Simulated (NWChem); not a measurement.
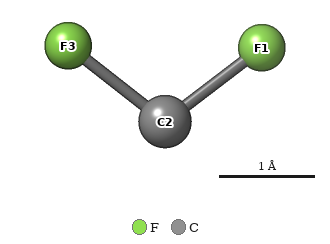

**Figure 1.** The input geometry (ball-and-stick view, seen on its broad side; atoms are numbered from 1 in the order of the input).

## CF$_{2}$: geometry relaxation (part 1 of 5)

CF$_{2}$, SMILES F[C]F, computed with B3LYP/def2-SVP, RKS, dispersion D3(BJ) (NWChem 7.3.0).

The geometry comes from this level: PBE0-D4/def2-TZVP.

## Log
```
============================== echo of input deck ==============================
echo
start cf2
title "CF2 B3LYP"
memory 2200 mb
charge 0
geometry units angstrom
F      0.316310     0.971410     0.281600
C      0.382340    -0.318520     0.175150
F     -0.698640    -0.652890    -0.456750
end
basis "ao basis" spherical bse
F library def2-SVP
C library def2-SVP
end
dft
xc b3lyp
disp vdw 4
grid fine
convergence energy 1e-07
iterations 100
mulliken
print low
end
driver
maxiter 60
end
freq
temp 2 298.15 500
end
task dft optimize
task dft frequencies
================================================================================

             Northwest Computational Chemistry Package (NWChem) 7.3.0
             --------------------------------------------------------

           Job information
           ---------------

    nwchem branch   = 7.3.0
    use scalapack   = T
    input           = cf2.nw
    prefix          = cf2.
    data base       = ./cf2.db
    status          = startup
    nproc           =        1

           Memory information
           ------------------

    heap     =     72089594 doubles =      550.0 Mbytes
    stack    =     72089599 doubles =      550.0 Mbytes
    global   =    144179200 doubles =     1100.0 Mbytes (distinct from heap & stack)
    total    =    288358393 doubles =     2200.0 Mbytes
    verify   = yes
    hardfail = no

           Directory information
           ---------------------

  0 permanent = .
  0 scratch   = .

                                NWChem Input Module
                                -------------------

                                     CF2 B3LYP
                                     ---------

 Scaling coordinates for geometry "geometry" by  1.889725989
 (inverse scale =  0.529177249)

 C2V symmetry detected

          ------
          auto-z
          ------
  no constraints, skipping    0.0000000000000000
  no constraints, skipping    0.0000000000000000

                             Geometry "geometry" -> ""
                             -------------------------

 Output coordinates in angstroms (scale by  1.889725989 to convert to a.u.)

  No.       Tag          Charge          X              Y              Z
 ---- ---------------- ---------- -------------- -------------- --------------
    1 F                    9.0000    -1.02635699     0.00000000    -0.19783297
    2 C                    6.0000     0.00000000     0.00000000     0.59349891
    3 F                    9.0000     1.02635699     0.00000000    -0.19783297

      Atomic Mass
      -----------

      F                 18.998400
      C                 12.000000

 Effective nuclear repulsion energy (a.u.)      64.9794296280

            Nuclear Dipole moment (a.u.)
            ----------------------------
        X                 Y               Z
 ---------------- ---------------- ----------------
     0.0000000000     0.0000000000    -0.0000000000

      Symmetry information
      --------------------

 Group name             C2v
 Group number             16
 Group order               4
 No. of unique centers     2

      Symmetry unique atoms

     1    2

                                Z-matrix (autoz)
                                --------

 Units are Angstrom for bonds and degrees for angles

      Type          Name      I     J     K     L     M      Value
      ----------- --------  ----- ----- ----- ----- ----- ----------
    1 Stretch                  1     2                       1.29600
    2 Stretch                  2     3                       1.29600
    3 Bend                     1     2     3               104.73481

            XYZ format geometry
            -------------------
     3
 geometry
 F                    -1.02635699     0.00000000    -0.19783297
 C                     0.00000000     0.00000000     0.59349891
 F                     1.02635699     0.00000000    -0.19783297

 ==============================================================================
                                internuclear distances
 ------------------------------------------------------------------------------
       center one      |      center two      | atomic units |  angstroms
 ------------------------------------------------------------------------------
    2 C                |   1 F                |     2.44908  |     1.29600
    3 F                |   2 C                |     2.44908  |     1.29600
 ------------------------------------------------------------------------------
                         number of included internuclear distances:          2
 ==============================================================================

 ==============================================================================
                                 internuclear angles
 ------------------------------------------------------------------------------
        center 1       |       center 2       |       center 3       |  degrees
 ------------------------------------------------------------------------------
    1 F                |   2 C                |   3 F                |   104.73
 ------------------------------------------------------------------------------
                            number of included internuclear angles:          1
 ==============================================================================

                      Basis "ao basis" -> "" (spherical)
                      -----
  [basis functions not shown]

 Summary of "ao basis" -> "" (spherical)
 ------------------------------------------------------------------------------
       Tag                 Description            Shells   Functions and Types
 ---------------- ------------------------------  ------  ---------------------
 F                          def2-SVP                 6       14   3s2p1d
 C                          def2-SVP                 6       14   3s2p1d

                           NWChem Geometry Optimization
                           ----------------------------

                                     CF2 B3LYP

  no constraints, skipping    0.0000000000000000
 maximum gradient threshold         (gmax) =   0.000450
 rms gradient threshold             (grms) =   0.000300
 maximum cartesian step threshold   (xmax) =   0.001800
 rms cartesian step threshold       (xrms) =   0.001200
 fixed trust radius                (trust) =   0.300000
 maximum step size to saddle      (sadstp) =   0.100000
 energy precision                  (eprec) =   5.0D-06
 maximum number of steps          (nptopt) =   60
 initial hessian option           (inhess) =    0
 line search option               (linopt) =    1
 hessian update option            (modupd) =    1
 saddle point option              (modsad) =    0
 initial eigen-mode to follow     (moddir) =    0
 initial variable to follow       (vardir) =    0
 follow first negative mode     (firstneg) =    T
 apply conjugacy                    (opcg) =    F
 source of zmatrix                         =   autoz

          -------------------
          Energy Minimization
          -------------------

 Names of Z-matrix variables
    1              2              3

 Variables with the same non-blank name are constrained to be equal

 Using diagonal initial Hessian
 Scaling for Hessian diagonals: bonds = 1.00  angles = 0.25  torsions = 0.10

          --------
          Step   0
          --------

                         Geometry "geometry" -> "geometry"
                         ---------------------------------

 Output coordinates in angstroms (scale by  1.889725989 to convert to a.u.)

  No.       Tag          Charge          X              Y              Z
 ---- ---------------- ---------- -------------- -------------- --------------
    1 F                    9.0000    -1.02635699     0.00000000    -0.19783297
    2 C                    6.0000     0.00000000     0.00000000     0.59349891
    3 F                    9.0000     1.02635699     0.00000000    -0.19783297

      Atomic Mass
      -----------

      F                 18.998400
      C                 12.000000

 Effective nuclear repulsion energy (a.u.)      64.9794296280

            Nuclear Dipole moment (a.u.)
            ----------------------------
        X                 Y               Z
 ---------------- ---------------- ----------------
     0.0000000000     0.0000000000    -0.0000000000

      Symmetry information
      --------------------

 Group name             C2v
 Group number             16
 Group order               4
 No. of unique centers     2

      Symmetry unique atoms

     1    2

                                 NWChem DFT Module
                                 -----------------

                                     CF2 B3LYP

  Caching 1-el integrals
   Time after variat. SCF:      0.1

     ---------------------------------------------
      Total Density - Mulliken Population Analysis
     ---------------------------------------------

    Atom       Charge   Shell Charges
 -----------   ------   -------------------------------------------------------
    1 F    9     9.34   1.99  1.15  0.75  3.44  2.01  0.01
    2 C    6     5.31   1.99  1.06  0.71  1.07  0.39  0.09
    3 F    9     9.34   1.99  1.15  0.75  3.44  2.01  0.01
   Time prior to 1st pass:      0.1

           Memory utilization after 1st SCF pass:
           Heap Space remaining (MW):       38.15            38152426
          Stack Space remaining (MW):       72.09            72089244

   convergence    iter        energy       DeltaE   RMS-Dens  Diis-err    time
 ---------------- ----- ----------------- --------- --------- ---------  ------
 d= 0,ls=0.0,diis     1   -237.4249729491 -3.02D+02  2.69D-02  7.56D-01     0.1
 d= 0,ls=0.0,diis     2   -237.3499289812  7.50D-02  1.54D-02  1.78D+00     0.1
 d= 0,ls=0.0,diis     3   -237.5100927067 -1.60D-01  2.49D-03  3.34D-02     0.2
 d= 0,ls=0.0,diis     4   -237.5125305199 -2.44D-03  5.46D-04  1.36D-03     0.2
 d= 0,ls=0.0,diis     5   -237.5126462424 -1.16D-04  7.26D-05  6.36D-06     0.3
 d= 0,ls=0.0,diis     6   -237.5126470322 -7.90D-07  8.21D-06  9.92D-08     0.3
 d= 0,ls=0.0,diis     7   -237.5126470481 -1.59D-08  5.28D-07  9.59D-10     0.4

         Total DFT energy =     -237.512647048127
      One electron energy =     -457.449795828291
           Coulomb energy =      181.200838992115
    Exchange-Corr. energy =      -26.241950048044
 Nuclear repulsion energy =       64.979429627969

    Dispersion correction =       -0.001169791877

 Numeric. integr. density =       23.999999770638

     Total iterative time =      0.3s

                  Occupations of the irreducible representations
                  ----------------------------------------------

                     irrep           alpha         beta
                     --------     --------     --------
                     a1                6.0          6.0
                     a2                1.0          1.0
                     b1                4.0          4.0
                     b2                1.0          1.0

     ---------------------------------------------
      Total Density - Mulliken Population Analysis
     ---------------------------------------------

    Atom       Charge   Shell Charges
 -----------   ------   -------------------------------------------------------
    1 F    9     9.09   1.99  1.15  0.74  3.35  1.85  0.01
    2 C    6     5.82   1.99  1.11  0.66  1.54  0.39  0.12
    3 F    9     9.09   1.99  1.15  0.74  3.35  1.85  0.01

     -------------------------------------------
      Total Density - Lowdin Population Analysis
     -------------------------------------------

    Atom       Charge   Shell Charges
 -----------   ------   -------------------------------------------------------
    1 F    9     8.99   1.98  1.02  0.73  3.21  2.03  0.01
    2 C    6     6.03   1.97  0.85  0.69  1.47  0.80  0.24
    3 F    9     8.99   1.98  1.02  0.73  3.21  2.03  0.01

                         DFT ENERGY GRADIENTS

    atom               coordinates                        gradient
                 x          y          z           x          y          z
   1 F      -1.939533   0.000000  -0.373850    0.002744   0.000000   0.001254
   2 C       0.000000   0.000000   1.121550    0.000000   0.000000  -0.002509
   3 F       1.939533   0.000000  -0.373850   -0.002744   0.000000   0.001254

  no constraints, skipping    0.0000000000000000

@ ---- ---------------- -------- -------- -------- -------- -------- --------
@    0    -237.51264705  0.0D+00  0.00294  0.00245  0.00000  0.00000      0.5

                                Z-matrix (autoz)
                                --------

 Units are Angstrom for bonds and degrees for angles

      Type          Name      I     J     K     L     M      Value     Gradient
      ----------- --------  ----- ----- ----- ----- ----- ---------- ----------
    1 Stretch                  1     2                       1.29600   -0.00294
    2 Stretch                  2     3                       1.29600   -0.00294
    3 Bend                     1     2     3               104.73481   -0.00088

  no constraints, skipping    0.0000000000000000
  no constraints, skipping    0.0000000000000000
  no constraints, skipping    0.0000000000000000
  no constraints, skipping    0.0000000000000000

                                 NWChem DFT Module
                                 -----------------

                                     CF2 B3LYP

  Caching 1-el integrals
   Time after variat. SCF:      0.5

     ---------------------------------------------
      Total Density - Mulliken Population Analysis
     ---------------------------------------------
```

Run time: the NWChem run behind this (3 atoms in its input) needed 8.4 s on one thread of Intel Xeon 6975P-C (Granite Rapids). The command was `nwchem cf2.nw > cf2.out`. The host was shared with other jobs, which can slow a run.
